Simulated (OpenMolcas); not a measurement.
**Run report: Yb³⁺ complex, multiconfigurational calculation**

Yb³⁺ with 6 ligands (Cl; octahedron, 2.619 Å), embedded in Cs2NaYCl6 by model potentials and point charges, whose field is part of the energies. Computed at this level: state-averaged SS-CASPT2, IPEA shift 0.25, imaginary shift 0.1 hartree, closed shells 5s 5p of the metal and the valence shells of the ligands correlated, active space 13 electrons in the shell 4f, basis ANO-RCC-VDZP on the metal and ANO-RCC-VDZP on the ligands, DKH2 scalar Hamiltonian, spin-orbit coupling by RASSI with atomic mean-field integrals (OpenMolcas).

### Input
```
&GATEWAY
Basis set
Yb.ANO-RCC-VDZP.
Yb1 0.0 0.0 0.0 Angstrom
End of basis
Basis set
Cl.ANO-RCC-VDZP.
L1 2.619000 0.000000 0.000000 Angstrom
L2 0.000000 2.619000 0.000000 Angstrom
L3 0.000000 0.000000 2.619000 Angstrom
End of basis
Basis set
Cs.EMB-AIMP.Al-Abdalla.0s.0s.ECP.Cs2NaYCl6.
PseudoCharge
* 4 symmetry-unique lattice sites within 7.6 angstrom
End of basis
Basis set
Na.EMB-AIMP.Al-Abdalla.0s.0s.ECP.Cs2NaYCl6.
PseudoCharge
* 3 symmetry-unique lattice sites within 7.6 angstrom
End of basis
Basis set
Cl.EMB-AIMP.Al-Abdalla.0s.0s.ECP.Cs2NaYCl6.
PseudoCharge
* 12 symmetry-unique lattice sites within 7.6 angstrom
End of basis
Basis set
Y.EMB-AIMP.Al-Abdalla.0s.0s.ECP.Cs2NaYCl6.
PseudoCharge
* 6 symmetry-unique lattice sites within 7.6 angstrom
End of basis
Symmetry
XYZ
AngMom=0.0 0.0 0.0
AMFI
RICD
XField
1564 Angstrom 0
* Evjen-weighted lattice charges
&SEWARD
&RASSCF
FileOrb=start.orb
Symmetry=2
Spin=2
nActEl=13 0 0
Inactive=42 39
Ras2=0 7
CIRoot=7 7 1
SDav=7
CIMx=300
Iter=150 100
PrWF=0.3
OrbListing=Nothing
MaxOrb=0
LevShft=1.0
>>> COPY $Project.JobIph JOB001
&RASSI
NrOfJobIphs=1 7
1 2 3 4 5 6 7
IphNames
JOB001
EJob
SpinOrbit
DIPRint=1.0
SOCoupling=1000.0
Subsets=2
Property=9
'ANGMOM' 1 'ANGMOM' 2 'ANGMOM' 3 'MLTPL  1' 1 'MLTPL  1' 2 'MLTPL  1' 3
'AMFI' 1 'AMFI' 2 'AMFI' 3
SOProperty=3
'ANGMOM' 1 'ANGMOM' 2 'ANGMOM' 3
>>> COPY JOB001 $Project.JobIph
&CASPT2
Multistate=7 1 2 3 4 5 6 7
NoMult
Frozen=29 24
IPEA=0.25
Imaginary=0.1
MaxIter=60
WThr=0.0 0.3 0.05
PrWF=0.5
NoMix
```

The file start.orb holds starting orbitals from an earlier step. A driver script formed the levels outside the program, from RASSI's spin-orbit matrix and the CASPT2 energies (for multi-state variants, the effective Hamiltonian), averaged over the components of each term or state. The log and the time are those of the CASPT2 step.

Command:
```bash
OMP_NUM_THREADS=1 MOLCAS_MEM=2457 MOLCAS_PROJECT=a pymolcas a.inp > a.log  # once for each step of the input, in one work folder
```

### Output (extracts)
```
--- CASPT2 ---
Orbital specifications:
      -----------------------

      Symmetry species                           1   2
                                                ag  au
      Frozen orbitals                           29  24
      Inactive orbitals                         13  15
      Active orbitals                            0   7
      Secondary orbitals                        48  40
      Deleted orbitals                           0   0
      Number of basis functions                 90  86
Type of calculation                        SS-CASPT2
      Fock operator                              state-specific
      IPEA shift                                 0.25
      Real shift                                 0.00
      Imaginary shift                            0.10
      The input orbitals will be transformed to quasi-canonical
Reference energy:      -16813.2324737584
      E2 (Non-variational):      -1.7651173066
      Shift correction:          -0.0019386511
      E2 (Variational):          -1.7670559577
      Total energy:          -16814.9995297161
      Residual norm:              0.0000003025
      Reference weight:           0.66233
      Contributions to the CASPT2 correlation energy
      Active & Virtual Only:         -0.4779594711
      One Inactive Excited:          -0.2218478778
      Two Inactive Excited:          -1.0653099577
Reference energy:      -16813.2324737584
      E2 (Non-variational):      -1.7650708744
      Shift correction:          -0.0019382480
      E2 (Variational):          -1.7670091223
      Total energy:          -16814.9994828808
      Residual norm:              0.0000002723
      Reference weight:           0.66235
      Contributions to the CASPT2 correlation energy
      Active & Virtual Only:         -0.4779425153
      One Inactive Excited:          -0.2218146343
      Two Inactive Excited:          -1.0653137248
::    CASPT2 Root  1     Total energy: -16814.99952972
::    CASPT2 Root  2     Total energy: -16814.99948288
::    CASPT2 Root  3     Total energy: -16814.99946491
::    CASPT2 Root  4     Total energy: -16814.99779319
::    CASPT2 Root  5     Total energy: -16814.99781159
::    CASPT2 Root  6     Total energy: -16814.99789532
::    CASPT2 Root  7     Total energy: -16814.99658856
```

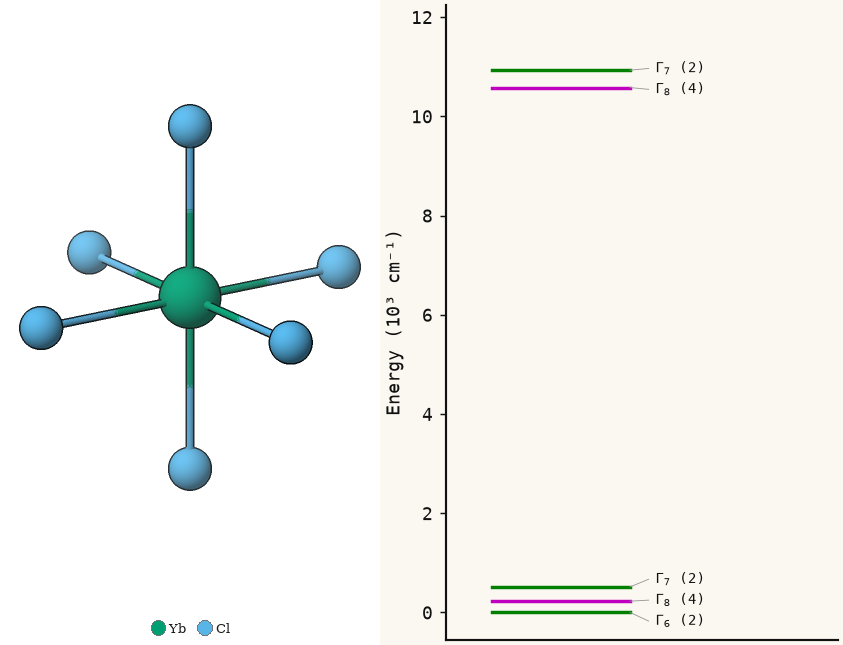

Fig. 1: Yb³⁺ (4f¹³) as a dopant in Cs₂NaYCl₆, a cluster with its 6 nearest Cl⁻ at 2.619 Å (octahedron) embedded in model potentials and point charges; the geometry was set, not optimised, and its levels. Labels give the representation in O, Td, D4 or D3 as the site allows (double group for half-integer spin) where it could be assigned and, in brackets, the degeneracy; spin-free states, where drawn, share the zero of the spin-orbit levels. The ground level is Γ₆, a Kramers doublet, 100 % from states of spin multiplicity 2, effective J = 3.50, with |mJ| = 1/2 the largest share (58 %). Its principal g values are 2.65, 2.65 and 2.65, isotropic. The next level lies at 229 cm⁻¹ (Γ₈). The lowest J multiplet spreads over 516 cm⁻¹.

### Results in brief

```
                                 quantity                                                                 value
                                  outcome                                                             converged
      energy of the lowest spin-free term                                                  −16814.99949 hartree
    energy of the lowest spin-orbit level                                                  −16815.01989 hartree
                CASPT2 correlation energy                                                       −1.7670 hartree
largest spread among components of a term                                                             22.4 cm⁻¹
                  lowest reference weight                                                                 0.662
                                 hardware  1 thread of Arm Neoverse V1, 24 GiB of memory available, shared host
                                wall time                                                                  37 s
                              peak memory                                                               0.6 GiB
```

### Notes

Caveats: the geometry is set by hand, with no relaxation.
